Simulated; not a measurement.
# CsRu2: from a guess to a relaxed structure, part 2 of 3

Aim: relax a trial structure of CsRu2 and see where it ends.

DFT PBE, scalar-relativistic, plane waves, PAW.

## 3. Coarse relaxation

File input.yaml:

```yaml
crystal:
  lattice:
    - [4.12924518, 0.0, 0.0]
    - [0.0, 4.12924518, 0.0]
    - [0.0, 0.0, 5.65381221]
  atoms:
    - { symbol: Cs, position: [0.0, 0.0, 0.5] }
    - { symbol: Ru, position: [0.5, 0.5, 0.5] }
    - { symbol: Ru, position: [0.0, 0.0, 0.0] }
basis:
  ecutwfc: 420
kpoints:
  mp_grid: { grid: [4, 4, 4] }
hamiltonian:
  xc: pbe
scf:
  occupations: { method: gaussian, width: 0.1 }
  lower_state_search: "off"
output:
  forces: true
  stress: true
  eigenvalues: true
relax:
  adjacent_minimum: "off"
  f_tol: 0.04
  max_steps: 70
  cell: { stress_tol: 0.4 }
```

On the command line:

```bash
dft run input.yaml --threads 1 --pin off --max-ram 2048MiB --backend cpu --events-out ev --progress --plain --runs-dir out
```

What it wrote:

```text
Warning: RAYON_NUM_THREADS=1 ignored (pool sized by the plan → 1); use --threads N
Engine: dft, aarch64-unknown-linux-gnu
Pseudopotentials: kind: paw
Pseudopotential: Cs, paw, valence charge 9, recommended cutoff 420 eV (normal), Cs.paw
Pseudopotential: Ru, paw, valence charge 16, recommended cutoff 420 eV (normal), Ru.paw
Functional definition: PBE
  parameter kappa = 0.804
  parameter beta = 0.06672455060314922
  exchange = pbe_x(kappa = kappa, mu = beta*pi^2/3)
  correlation = pbe_c(beta = beta)
Crystal: 3 atoms, lattice volume = 96.401 Å³
Basis set: ecut = 420 eV, 1891 PW (Γ), exchange–correlation on 60×60×80 points (8 copies of the dense FFT grid, shifted against one another)
Bands: 25, of which v1, the nominal top of the filled ones, is band 21 counted from 1 (20 counted from 0)
Symmetry: 16 space group operations
Space group: P4/mmm (ITA 123), of the structure as read, at distance tolerance 4.6e-5 Å
k-points: 18 of 64
Non-local potential: Cs, projectors of the file, l = 0: 3, l = 1: 2, l = 2: 2, l = 3: 2
Non-local potential: Ru, projectors of the file, l = 0: 3, l = 1: 2, l = 2: 2, l = 3: 1
PAW form: soft (Blöchl's): semilocal exchange-correlation on the pseudo side does not see the compensation charge
PAW one-centre angular grid: Cs, 194 points (default); XC on 64 Gauss nodes
PAW one-centre angular grid: Ru, 590 points (default); XC on 64 Gauss nodes
Initial density: superposition of atomic densities (neutral atoms: chi_scale 0, normalization atom), corrected by the library's trained network
Initial wavefunctions: pseudopotential atomic-orbital guess
Functional: x = pbe(κ = 0.804, μ = 0.2195149727645171), c = pbe(β = 0.06672455060314922)
SCF iter   1: F=—  HF=-17417.763734 eV  |F-HF|=—  |Δ(HF+E_count)|=         —  Δρ=3.07e-2  dr2=1.13e0  ethr=1.77e-3  ⟨swp⟩=5.3  Hψ=1902  notcnv=0
preconditioner: auto → LDOS  [metal: Δε(μ)=0.010 eV  Ē_g=4.420 eV  σ=0.100 eV  W_gap=0.05  n_scr=20 (ndim 8)  ℏωp=18.1 eV  f_vac=0.015  D(μ)=16.00/eV (n_scr^D=260)  β→1.0]
SCF iter   2: F=—  HF=-17417.687058 eV  |F-HF|=—  |Δ(HF+E_count)|=   7.67e-2  Δρ=3.79e-2  dr2=1.12e0  ethr=1.77e-3  ⟨swp⟩=2.8  Hψ=893  notcnv=0
SCF iter   3: F=—  HF=-17417.601010 eV  |F-HF|=—  |Δ(HF+E_count)|=   8.60e-2  Δρ=1.17e-2  dr2=1.90e-1  ethr=1.77e-3  ⟨swp⟩=2.0  Hψ=493  notcnv=0
SCF iter   4: F=—  HF=-17417.583493 eV  |F-HF|=—  |Δ(HF+E_count)|=   1.75e-2  Δρ=1.22e-2  dr2=1.07e-1  ethr=4.63e-4  ⟨swp⟩=1.3  Hψ=536  notcnv=0
SCF iter   5: F=—  HF=-17417.568267 eV  |F-HF|=—  |Δ(HF+E_count)|=   1.52e-2  Δρ=3.33e-3  dr2=1.11e-2  ethr=2.62e-4  ⟨swp⟩=1.0  Hψ=490  notcnv=0
SCF iter   6: F=—  HF=-17417.566922 eV  |F-HF|=—  |Δ(HF+E_count)|=   1.35e-3  Δρ=8.45e-4  dr2=9.97e-4  ethr=2.71e-5  ⟨swp⟩=2.1  Hψ=627  notcnv=0
SCF iter   7: F=—  HF=-17417.566988 eV  |F-HF|=—  |Δ(HF+E_count)|=   6.65e-5  Δρ=3.67e-4  dr2=1.68e-4  ethr=2.43e-6  ⟨swp⟩=1.3  Hψ=455  notcnv=0
SCF iter   8: F=—  HF=-17417.567007 eV  |F-HF|=—  |Δ(HF+E_count)|=   1.89e-5  Δρ=6.77e-5  dr2=3.55e-6  ethr=4.10e-7  ⟨swp⟩=1.6  Hψ=479  notcnv=0
SCF iter   9: F=—  HF=-17417.567049 eV  |F-HF|=—  |Δ(HF+E_count)|=   4.18e-5  Δρ=2.66e-5  dr2=8.88e-7  ethr=8.65e-9  ⟨swp⟩=2.0  Hψ=726  notcnv=0
SCF iter  10: F=—  HF=-17417.567049 eV  |F-HF|=—  |Δ(HF+E_count)|=   1.36e-7  Δρ=2.21e-5  dr2=4.84e-7  ethr=2.16e-9  ⟨swp⟩=1.7  Hψ=609  notcnv=0
SCF iter  11: F=-17417.567049 eV  HF=-17417.567049 eV  |F-HF|=2.47e-8  |Δ(HF+E_count)|=   3.44e-9  Δρ=4.90e-6  dr2=3.46e-8  ethr=2.44e-10  ⟨swp⟩=3.0  Hψ=1695  notcnv=0
SCF 1 converged in 11 iterations: F = -17417.567049 eV  dr2 = 3.46e-8
relax step   1: F+E_penalty+E_count = -17417.56704909 eV  Δ(F+E_penalty+E_count) = +0.000e0 eV  max|allowed force component| = 4.948e-28 eV/Å  Δτ_max = 0.0000 Å  P = -8.287 GPa  Ω = 96.401 Å³  (11 SCF iters, dr2 threshold 1.00e-7 eV, accepted)
Crystal: 3 atoms, lattice volume = 83.499 Å³
Basis set: ecut = 420 eV, 1635 PW (Γ), exchange–correlation on 60×60×80 points (8 copies of the dense FFT grid, shifted against one another)
Initial density: handed on by an earlier stage of this run
Initial wavefunctions: those handed on with the density
SCF iter   1: F=—  HF=-17418.342236 eV  |F-HF|=—  |Δ(HF+E_count)|=         —  Δρ=3.76e-2  dr2=2.92e0  ethr=3.10e-3  ⟨swp⟩=5.3  Hψ=1858  notcnv=0
preconditioner: auto → Kerker (q_TF=auto, 2.423 Å⁻¹)  [metal: Δε(μ)=0.008 eV  Ē_g=4.813 eV  σ=0.100 eV  W_gap=0.05  n_scr=20 (ndim 8)  ℏωp=19.5 eV  f_vac=0.001  D(μ)=13.06/eV (n_scr^D=220)]
SCF iter   2: F=—  HF=-17418.252359 eV  |F-HF|=—  |Δ(HF+E_count)|=   8.99e-2  Δρ=1.52e-2  dr2=3.82e-1  ethr=3.10e-3  ⟨swp⟩=1.0  Hψ=594  notcnv=0
SCF iter   3: F=—  HF=-17418.231499 eV  |F-HF|=—  |Δ(HF+E_count)|=   2.09e-2  Δρ=8.85e-3  dr2=1.26e-1  ethr=9.33e-4  ⟨swp⟩=1.3  Hψ=456  notcnv=0
SCF iter   4: F=—  HF=-17418.226939 eV  |F-HF|=—  |Δ(HF+E_count)|=   4.56e-3  Δρ=2.95e-3  dr2=4.24e-3  ethr=3.07e-4  ⟨swp⟩=1.0  Hψ=450  notcnv=0
SCF iter   5: F=—  HF=-17418.226916 eV  |F-HF|=—  |Δ(HF+E_count)|=   2.31e-5  Δρ=1.35e-3  dr2=3.88e-3  ethr=1.03e-5  ⟨swp⟩=2.4  Hψ=746  notcnv=0
SCF iter   6: F=—  HF=-17418.226796 eV  |F-HF|=—  |Δ(HF+E_count)|=   1.20e-4  Δρ=5.16e-4  dr2=6.52e-4  ethr=9.46e-6  ⟨swp⟩=1.0  Hψ=450  notcnv=0
SCF iter   7: F=—  HF=-17418.226775 eV  |F-HF|=—  |Δ(HF+E_count)|=   2.09e-5  Δρ=8.18e-5  dr2=8.20e-6  ethr=1.59e-6  ⟨swp⟩=1.0  Hψ=450  notcnv=0
SCF iter   8: F=—  HF=-17418.226777 eV  |F-HF|=—  |Δ(HF+E_count)|=   1.79e-6  Δρ=4.95e-5  dr2=3.62e-6  ethr=2.00e-8  ⟨swp⟩=2.4  Hψ=674  notcnv=0
SCF iter   9: F=-17418.226777 eV  HF=-17418.226777 eV  |F-HF|=4.74e-9  |Δ(HF+E_count)|=   7.42e-8  Δρ=6.78e-6  dr2=8.48e-8  ethr=7.32e-10  ⟨swp⟩=3.1  Hψ=1728  notcnv=0
the search or the solves at the SCF's close seem to have found levels that the self-consistency loop had missed (the run counts 1). By its estimate they hold under 1e-12 electrons; where the run keeps them, the occupations were computed again with them
SCF 2 converged in 9 iterations: F = -17418.226777 eV  dr2 = 8.48e-8
relax step   2: F+E_penalty+E_count = -17418.22677651 eV  Δ(F+E_penalty+E_count) = -6.597e-1 eV  max|allowed force component| = 8.546e-30 eV/Å  Δτ_max = 0.0000 Å  P = -7.689 GPa  Ω = 83.499 Å³  energy of the carried Pulay correction = +1.428e-3 eV  (9 SCF iters, dr2 threshold 3.00e-7 eV, accepted)
Crystal: 3 atoms, lattice volume = 72.984 Å³
Basis set: ecut = 420 eV, 1465 PW (Γ), exchange–correlation on 60×60×80 points (8 copies of the dense FFT grid, shifted against one another)
iter 1 solved again at ethr=1.86e-3 eV; its pass at ethr=3.10e-3 eV (dr2=7.64e-1 eV) is discarded
SCF iter   1: F=—  HF=-17418.681963 eV  |F-HF|=—  |Δ(HF+E_count)|=         —  Δρ=2.24e-2  dr2=7.67e-1  ethr=1.86e-3  ⟨swp⟩=1.0  Hψ=2403  notcnv=0
preconditioner: auto → Kerker (q_TF=auto, 2.478 Å⁻¹)  [metal: Δε(μ)=0.019 eV  Ē_g=5.398 eV  σ=0.100 eV  W_gap=0.11  n_scr=20 (ndim 8)  ℏωp=20.8 eV  f_vac=0.000  D(μ)=11.62/eV (n_scr^D=196)]
SCF iter   2: F=—  HF=-17418.652796 eV  |F-HF|=—  |Δ(HF+E_count)|=   2.92e-2  Δρ=9.94e-3  dr2=1.36e-1  ethr=1.86e-3  ⟨swp⟩=1.0  Hψ=450  notcnv=0
SCF iter   3: F=—  HF=-17418.642535 eV  |F-HF|=—  |Δ(HF+E_count)|=   1.03e-2  Δρ=5.14e-3  dr2=3.57e-2  ethr=3.31e-4  ⟨swp⟩=1.1  Hψ=451  notcnv=0
SCF iter   4: F=—  HF=-17418.640904 eV  |F-HF|=—  |Δ(HF+E_count)|=   1.63e-3  Δρ=1.21e-3  dr2=4.22e-4  ethr=8.70e-5  ⟨swp⟩=1.0  Hψ=450  notcnv=0
SCF iter   5: F=—  HF=-17418.640913 eV  |F-HF|=—  |Δ(HF+E_count)|=   9.36e-6  Δρ=2.26e-4  dr2=7.95e-5  ethr=1.03e-6  ⟨swp⟩=2.2  Hψ=724  notcnv=0
SCF iter   6: F=—  HF=-17418.640909 eV  |F-HF|=—  |Δ(HF+E_count)|=   4.55e-6  Δρ=6.04e-5  dr2=3.80e-6  ethr=1.94e-7  ⟨swp⟩=1.0  Hψ=450  notcnv=0
SCF iter   7: F=—  HF=-17418.640910 eV  |F-HF|=—  |Δ(HF+E_count)|=   8.13e-7  Δρ=2.20e-5  dr2=5.73e-7  ethr=9.27e-9  ⟨swp⟩=2.5  Hψ=725  notcnv=0
SCF iter   8: F=-17418.640910 eV  HF=-17418.640910 eV  |F-HF|=1.45e-8  |Δ(HF+E_count)|=   3.34e-8  Δρ=7.67e-6  dr2=4.99e-8  ethr=7.32e-10  ⟨swp⟩=4.2  Hψ=1568  notcnv=0
the search or the solves at the SCF's close seem to have found levels that the self-consistency loop had missed (the run counts 1). By its estimate they hold under 1e-12 electrons; where the run keeps them, the occupations were computed again with them
SCF 3 converged in 8 iterations: F = -17418.640910 eV  dr2 = 4.99e-8
relax step   3: F+E_penalty+E_count = -17418.64090956 eV  Δ(F+E_penalty+E_count) = -4.141e-1 eV  max|allowed force component| = 1.857e-30 eV/Å  Δτ_max = 0.0000 Å  P = -3.725 GPa  Ω = 72.984 Å³  energy of the carried Pulay correction = +2.767e-3 eV  (8 SCF iters, dr2 threshold 3.00e-7 eV, accepted)
Crystal: 3 atoms, lattice volume = 65.347 Å³
Basis set: ecut = 420 eV, 1265 PW (Γ), exchange–correlation on 60×60×80 points (8 copies of the dense FFT grid, shifted against one another)
iter 1 solved again at ethr=1.11e-4 eV; its pass at ethr=3.10e-3 eV (dr2=4.56e-2 eV) is discarded
SCF iter   1: F=—  HF=-17418.630491 eV  |F-HF|=—  |Δ(HF+E_count)|=         —  Δρ=8.00e-3  dr2=4.50e-2  ethr=1.11e-4  ⟨swp⟩=1.7  Hψ=2560  notcnv=0
preconditioner: auto → Kerker (q_TF=auto, 2.524 Å⁻¹)  [metal: Δε(μ)=0.018 eV  Ē_g=7.310 eV  σ=0.100 eV  W_gap=0.10  n_scr=18 (ndim 8)  ℏωp=22.9 eV  f_vac=0.000  D(μ)=9.86/eV (n_scr^D=148)]
SCF iter   2: F=—  HF=-17418.626305 eV  |F-HF|=—  |Δ(HF+E_count)|=   4.19e-3  Δρ=3.99e-3  dr2=9.39e-3  ethr=1.10e-4  ⟨swp⟩=1.0  Hψ=450  notcnv=0
SCF iter   3: F=—  HF=-17418.624089 eV  |F-HF|=—  |Δ(HF+E_count)|=   2.22e-3  Δρ=1.82e-3  dr2=2.71e-3  ethr=2.29e-5  ⟨swp⟩=1.3  Hψ=455  notcnv=0
SCF iter   4: F=—  HF=-17418.623801 eV  |F-HF|=—  |Δ(HF+E_count)|=   2.89e-4  Δρ=2.84e-4  dr2=5.02e-5  ethr=6.62e-6  ⟨swp⟩=1.0  Hψ=450  notcnv=0
SCF iter   5: F=—  HF=-17418.623806 eV  |F-HF|=—  |Δ(HF+E_count)|=   5.61e-6  Δρ=1.13e-4  dr2=1.12e-5  ethr=1.23e-7  ⟨swp⟩=2.3  Hψ=647  notcnv=0
SCF iter   6: F=—  HF=-17418.623807 eV  |F-HF|=—  |Δ(HF+E_count)|=   9.53e-7  Δρ=3.89e-5  dr2=1.92e-6  ethr=2.73e-8  ⟨swp⟩=1.3  Hψ=476  notcnv=0
SCF iter   7: F=-17418.623807 eV  HF=-17418.623807 eV  |F-HF|=3.07e-8  |Δ(HF+E_count)|=   3.90e-8  Δρ=1.39e-5  dr2=1.51e-7  ethr=7.32e-10  ⟨swp⟩=3.2  Hψ=1775  notcnv=0
SCF 4 converged in 7 iterations: F = -17418.623807 eV  dr2 = 1.51e-7
relax step   4: F+E_penalty+E_count = -17418.62380715 eV  Δ(F+E_penalty+E_count) = +1.710e-2 eV  max|allowed force component| = 4.158e-30 eV/Å  Δτ_max = 0.0000 Å  P = +5.177 GPa  Ω = 65.347 Å³  energy of the carried Pulay correction = +3.859e-3 eV  (7 SCF iters, dr2 threshold 3.00e-7 eV, rejected (line search))
Crystal: 3 atoms, lattice volume = 68.818 Å³
Basis set: ecut = 420 eV, 1337 PW (Γ), exchange–correlation on 60×60×80 points (8 copies of the dense FFT grid, shifted against one another)
iter 1 solved again at ethr=4.78e-4 eV; its pass at ethr=3.10e-3 eV (dr2=1.96e-1 eV) is discarded
SCF iter   1: F=—  HF=-17418.702851 eV  |F-HF|=—  |Δ(HF+E_count)|=         —  Δρ=1.14e-2  dr2=1.95e-1  ethr=4.78e-4  ⟨swp⟩=1.7  Hψ=2287  notcnv=0
preconditioner: auto → Kerker (q_TF=auto, 2.503 Å⁻¹)  [metal: Δε(μ)=0.018 eV  Ē_g=5.683 eV  σ=0.100 eV  W_gap=0.10  n_scr=18 (ndim 8)  ℏωp=21.5 eV  f_vac=0.000  D(μ)=11.17/eV (n_scr^D=196)]
SCF iter   2: F=—  HF=-17418.696718 eV  |F-HF|=—  |Δ(HF+E_count)|=   6.13e-3  Δρ=4.21e-3  dr2=2.53e-2  ethr=4.76e-4  ⟨swp⟩=1.0  Hψ=450  notcnv=0
SCF iter   3: F=—  HF=-17418.694924 eV  |F-HF|=—  |Δ(HF+E_count)|=   1.79e-3  Δρ=2.13e-3  dr2=8.82e-3  ethr=6.17e-5  ⟨swp⟩=1.3  Hψ=455  notcnv=0
SCF iter   4: F=—  HF=-17418.694369 eV  |F-HF|=—  |Δ(HF+E_count)|=   5.55e-4  Δρ=4.21e-4  dr2=5.80e-5  ethr=2.15e-5  ⟨swp⟩=1.0  Hψ=450  notcnv=0
SCF iter   5: F=—  HF=-17418.694374 eV  |F-HF|=—  |Δ(HF+E_count)|=   4.79e-6  Δρ=9.02e-5  dr2=5.11e-6  ethr=1.41e-7  ⟨swp⟩=2.1  Hψ=794  notcnv=0
SCF iter   6: F=—  HF=-17418.694382 eV  |F-HF|=—  |Δ(HF+E_count)|=   8.48e-6  Δρ=4.02e-5  dr2=1.38e-6  ethr=1.25e-8  ⟨swp⟩=2.0  Hψ=585  notcnv=0
SCF iter   7: F=—  HF=-17418.694375 eV  |F-HF|=—  |Δ(HF+E_count)|=   7.13e-6  Δρ=1.59e-5  dr2=2.83e-7  ethr=3.36e-9  ⟨swp⟩=2.1  Hψ=610  notcnv=0
SCF iter   8: F=—  HF=-17418.694375 eV  |F-HF|=—  |Δ(HF+E_count)|=  5.46e-11  Δρ=6.05e-6  dr2=2.54e-8  ethr=6.91e-10  ⟨swp⟩=2.3  Hψ=686  notcnv=0
SCF iter   9: F=-17418.694375 eV  HF=-17418.694375 eV  |F-HF|=3.97e-10  |Δ(HF+E_count)|=   1.65e-9  Δρ=1.62e-6  dr2=1.63e-9  ethr=4.68e-12  ⟨swp⟩=3.2  Hψ=1857  notcnv=0
SCF 5 converged in 9 iterations: F = -17418.694375 eV  dr2 = 1.63e-9
relax step   5: F+E_penalty+E_count = -17418.69437511 eV  Δ(F+E_penalty+E_count) = -5.347e-2 eV  max|allowed force component| = 8.447e-30 eV/Å  Δτ_max = 0.0000 Å  P = +0.084 GPa  Ω = 68.818 Å³  energy of the carried Pulay correction = +3.345e-3 eV  (9 SCF iters, accepted)
Basis set: ecut = 420 eV, 1337 PW (Γ), exchange–correlation on 50×50×72 points (8 copies of the dense FFT grid, shifted against one another)
Initial wavefunctions: pseudopotential atomic-orbital guess (no wavefunctions were taken with the density)
iter 1 solved again at ethr=1.61e-6 eV; its pass at ethr=3.10e-3 eV (dr2=6.60e-4 eV) is discarded
SCF iter   1: F=—  HF=-17418.689220 eV  |F-HF|=—  |Δ(HF+E_count)|=         —  Δρ=6.92e-4  dr2=4.47e-5  ethr=1.61e-6  ⟨swp⟩=3.0  Hψ=3056  notcnv=0
preconditioner: auto → Kerker (q_TF=auto, 2.503 Å⁻¹)  [metal: Δε(μ)=0.032 eV  Ē_g=5.686 eV  σ=0.100 eV  W_gap=0.18  n_scr=18 (ndim 8)  ℏωp=21.5 eV  f_vac=0.000  D(μ)=11.31/eV (n_scr^D=196)]
SCF iter   2: F=—  HF=-17418.689267 eV  |F-HF|=—  |Δ(HF+E_count)|=   4.71e-5  Δρ=3.55e-4  dr2=1.07e-5  ethr=1.09e-7  ⟨swp⟩=2.1  Hψ=824  notcnv=0
SCF iter   3: F=—  HF=-17418.689272 eV  |F-HF|=—  |Δ(HF+E_count)|=   4.40e-6  Δρ=3.39e-5  dr2=2.00e-7  ethr=2.60e-8  ⟨swp⟩=2.0  Hψ=817  notcnv=0
SCF iter   4: F=—  HF=-17418.689275 eV  |F-HF|=—  |Δ(HF+E_count)|=   2.67e-6  Δρ=1.05e-5  dr2=5.75e-8  ethr=4.87e-10  ⟨swp⟩=2.1  Hψ=813  notcnv=0
SCF iter   5: F=—  HF=-17418.689275 eV  |F-HF|=—  |Δ(HF+E_count)|=  6.18e-10  Δρ=2.37e-6  dr2=2.36e-9  ethr=1.40e-10  ⟨swp⟩=1.0  Hψ=450  notcnv=0
SCF iter   6: F=-17418.689275 eV  HF=-17418.689275 eV  |F-HF|=1.71e-10  |Δ(HF+E_count)|=  5.97e-10  Δρ=4.76e-7  dr2=2.93e-10  ethr=4.68e-12  ⟨swp⟩=4.1  Hψ=1480  notcnv=0
SCF 6 converged in 6 iterations: F = -17418.689275 eV  dr2 = 2.93e-10
relax step   6: F+E_penalty+E_count = -17418.68927455 eV  Δ(F+E_penalty+E_count) = +5.101e-3 eV  max|allowed force component| = 1.055e-29 eV/Å  Δτ_max = 0.0000 Å  P = +0.080 GPa  Ω = 68.818 Å³  stress off target by 1.36e-1 GPa  SCF on the basis re-selected at this cell (its energy is not comparable with the rows above)  (6 SCF iters)
basis re-selected at this cell: Δ(F+E_penalty+E_count) = +5.101e-3 eV, ΔP = -0.004 GPa vs the last step (what re-selecting the basis moved, of the pressure what is left beyond the Pulay correction that the steps carried, after the strain that the cell walked since its last selection, with what the two solves' SCF thresholds leave and, on support functions, any second-order correction that the steps lacked; it is no measure of the basis error at this ecutwfc). The dense FFT grid was sized anew with the basis: this SCF ran on 25×25×36 points, the steps before it on 30×30×40, so part of this shift can come from that change (see relax.cell in the input reference). This SCF's stress stands 1.36e-1 GPa from its target on what of the cell is left free (relax.cell.stress_tol is 4.00e-1 GPa) and its largest allowed force component is 1.06e-29 eV/Å (relax.f_tol is 4.00e-2 eV/Å): within both
SCF converged after 6 iterations
Free energy (F): -17418.689275 eV
Harris-Foulkes:  -17418.689275 eV  (|F-HF|=1.71e-10)
Internal energy: -17418.632679 eV  (E = F + TS)
E sigma→0 (E₀):  -17418.660977 eV
Entropy (-TS):   -0.056596 eV (-18.865 meV/atom)
Fermi energy:    13.132280 eV
--- Per-component energies (eV) ---
  E_band       = -378.482582
  E_kinetic    = 1189.549689
  E_local      = -4157.256183  (includes V_loc(G=0)·N_el)
  E_nonlocal   = 730.691679
  E_hartree    = 1467.657183
  E_xc         = -554.462307
  E_vxc        = -604.155450  (∫ρ·V_xc dr)
  E_paw        = -11994.648929  (= ΣΔE_a)
  E_vpaw       = -472.626395  (= ΣTr[D̂ρ^β])
  E_aug_tail   = -0.000356  (compensation charges beyond the density's cutoff)
  E_ewald      = -4100.163455
  E_smearing   = -0.056596  (= −TS)
  E_closure    = -0.000000  (closes the sum)
  Σ components = -17418.689275   (vs F -17418.689275, Δ=0.00e0)
--- Forces (eV/Å), atoms counted from 1 ---
  atom   1  Cs     0.00000000     0.00000000     0.00000000
  atom   2  Ru     0.00000000    -0.00000000     0.00000000
  atom   3  Ru    -0.00000000     0.00000000     0.00000000
  max |Σ_I F_I| component: 1.57e-29 eV/Å
--- Stress (GPa, compression-positive) ---
        0.135782      -0.000000      -0.000000
        0.000000       0.135782       0.000000
       -0.000000       0.000000      -0.031793
  P = ⅓ Tr σ = 0.0799 GPa (0.799 kbar)
--- Band table (eV; the first three rows and the last of 18) ---
  k-point 0: bands = ["-58.5485", "-58.4565", "-28.9631", "-28.6516", "-28.6516", "-28.4826", "-28.4696", "-28.4696", "-9.8752", "3.3282", "4.2499", "4.2499", "9.2860", "9.9826", "10.5655", "10.6787", "11.0580", "11.0580", "12.1802", "13.0506", "13.0506", "13.2081", "13.4099", "16.0834", "17.7768"]
  k-point 1: bands = ["-58.5486", "-58.4565", "-28.9633", "-28.6514", "-28.6514", "-28.4832", "-28.4698", "-28.4698", "-9.7919", "2.6348", "4.1831", "4.1831", "9.3479", "10.2864", "10.5849", "11.4302", "11.4302", "11.4757", "12.0456", "12.9043", "12.9043", "13.1685", "13.6158", "15.2561", "19.1880"]
  k-point 2: bands = ["-58.5487", "-58.4565", "-28.9635", "-28.6511", "-28.6511", "-28.4838", "-28.4700", "-28.4700", "-9.7057", "2.0542", "4.1191", "4.1191", "9.4150", "10.6048", "10.6866", "11.9081", "11.9373", "11.9617", "11.9617", "12.6111", "12.6111", "13.0737", "13.1285", "16.6121", "19.2690"]
  k-point 17: bands = ["-58.5476", "-58.4545", "-28.9609", "-28.6736", "-28.6736", "-28.4831", "-28.4831", "-28.4804", "-9.3290", "2.5045", "2.7014", "2.7014", "10.6896", "10.6896", "11.7482", "11.8648", "12.2266", "12.2266", "12.2938", "12.6691", "13.5060", "13.6537", "13.9696", "17.0258", "17.0258"]
--- Relaxed structure (5 steps of the walk, 4 accepted, 1 SCFs on fresh bases) ---
  F+E_penalty+E_count = -17418.68927455 eV   max|allowed force component| = 1.055e-29 eV/Å   (the final SCF, on the basis selected at the relaxed cell)
  cell:  # Å, volume = 68.8177 Å³
    - [3.702917679856863, 5.203211794855879e-34, -3.382079998685499e-33]
    - [5.203211794855879e-34, 3.702917679856863, 7.696417446557654e-34]
    - [-4.630784649063842e-33, 1.0538027420450894e-33, 5.018938285266628]
  atoms:
    - { symbol: Cs, position: [-2.133918477897415e-33, 5.4657668781784646e-36, 0.5000000000000001] }
    - { symbol: Ru, position: [0.5, 0.5, 0.5000000000000001] }
    - { symbol: Ru, position: [2.6423593833582043e-33, 7.287689169471785e-37, 2.635549485807631e-82] }
```

Run time: 33 s. Hardware: 1 thread of Arm Neoverse N1, shared host; peak memory 0.41 GiB.

Relaxation path:

```csv
step,E - E(step 1) (eV/cell),largest force component (eV/Å),pressure (GPa),volume (Å³)
1,0.0000,0.0000,-8.29,96.40
2,-0.6597,0.0000,-7.69,83.50
3,-1.0739,0.0000,-3.73,72.98
4,-1.0568,0.0000,5.18,65.35
5,-1.1273,0.0000,0.08,68.82
6,-1.1222,0.0000,0.08,68.82
```

Step 1 is the start. Step 6 repeats the geometry before it on a plane-wave basis chosen anew for that cell, so its energy need not be comparable with the rows above. Step 4 was tried and not accepted.

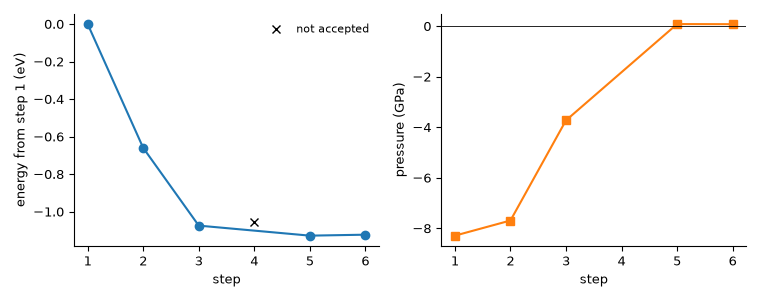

Energy and pressure along the relaxation.

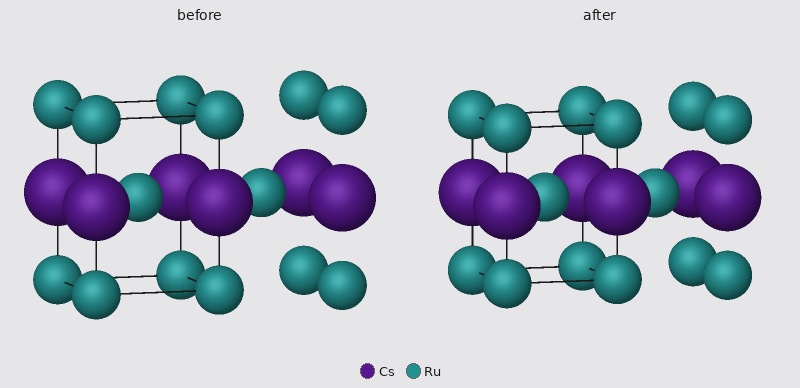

Before and after, at one scale.

|  | before | after | change |
| --- | --- | --- | --- |
| a (Å) | 4.129 | 3.703 | -10.3 % |
| b (Å) | 4.129 | 3.703 | -10.3 % |
| c (Å) | 5.654 | 5.019 | -11.2 % |
| volume (Å³/atom) | 32.13 | 22.94 | -28.6 % |
| shortest distance (Å) | 2.827 | 2.509 | -11.2 % |
| space group (0.01 Å) | P4/mmm | P4/mmm | same |

Forces and stress were held to the start's 16 operations: a distortion of lower symmetry was not tested.

[end of part 2 of 3]
